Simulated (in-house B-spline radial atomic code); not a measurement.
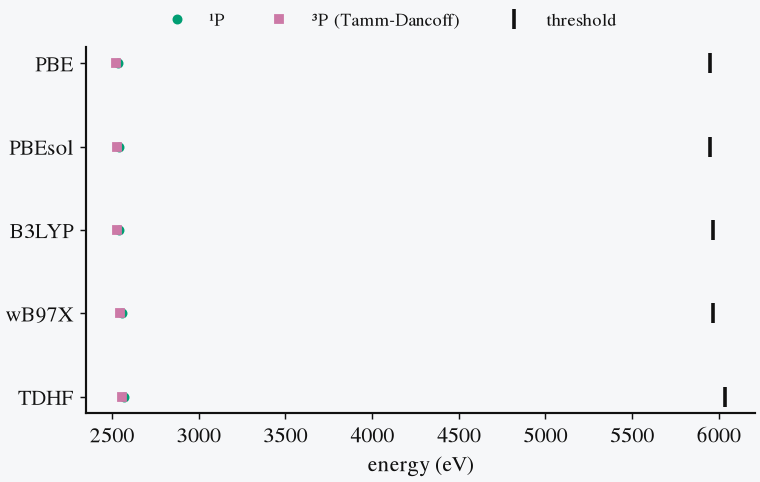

System: At⁵⁷⁺ in [Ar] 3d10. All runs are linear response, scalar-relativistic (spin-free X2C), without spin-orbit coupling, computed with an in-house B-spline radial code. The plot shows the lowest ¹P (full response) and ³P (Tamm-Dancoff) excitations, 3d→4p, by B3LYP, PBE, PBEsol, TDHF and wB97X, with each method's ionisation threshold.

How far do the methods spread?

Answer. The ¹P energy runs from 2538 eV (PBE) to 2571 eV (TDHF), the ³P energy from 2527 eV (PBE) to 2559 eV (TDHF). The gap between the two (full singlet less Tamm-Dancoff triplet) is smallest for wB97X (11.1 eV) and largest for B3LYP (13.1 eV). The thresholds spread from 5951 eV to 6037 eV. Spin-orbit splitting, absent here, is large and would split and mix these terms.

Time and hardware: 5 timed runs behind this took 0.8 to 1.7 s of wall time each (median 1.2 s), on one thread of Intel Xeon Platinum 8375C (Ice Lake). The hosts were shared with other jobs, which can slow a run.
